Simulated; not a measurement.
# Electron bands of MoTeS

A single layer of MoTeS with a hexagonal cell, 3.4 Å from its lowest to its highest nuclei, with a = 3.293 Å in the plane. These bands were taken from an LDA calculation by the program (a plane-wave cutoff of 420 eV and 6 × 6 × 1 k-points). Dots are the computed points. Zero is the top of the valence band.

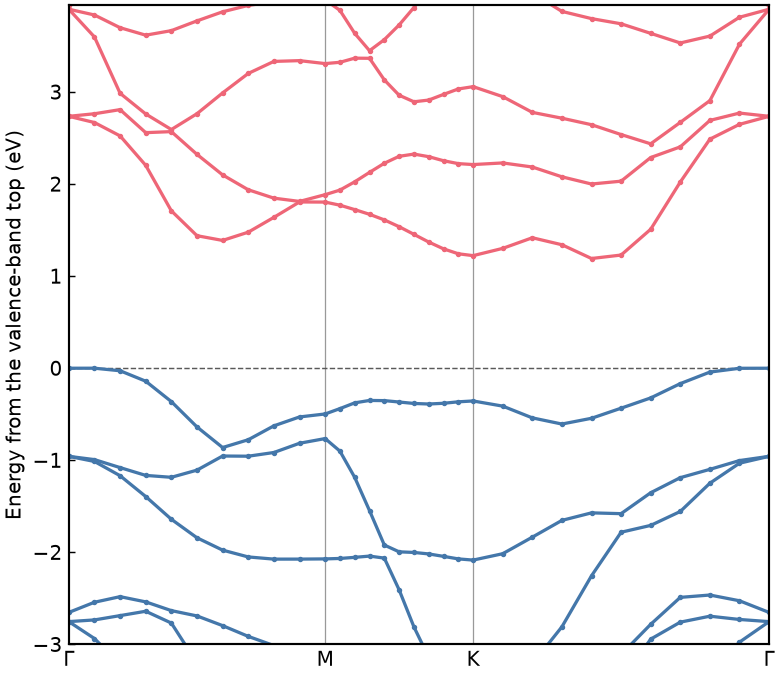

## Read from the plot

1. Where on the path does the valence band peak?
2. Where does the lowest empty state lie?
3. Is the gap on this path direct, and how large is it?

## Answers

1. At Γ.
2. Between K and Γ (about 40 % of the way from K).
3. Indirect, 1.19 eV; the smallest vertical gap is 1.58 eV.

LDA as a rule gives too small a gap, so the measured one is probably larger. Spin–orbit coupling is left out.

Measured cost: 3.3 s on 4 threads of Arm Neoverse V2, shared host (SCF and bands, LDA, TeMoS, 3 atoms, k-mesh 6×6×1, cutoff 420 eV).
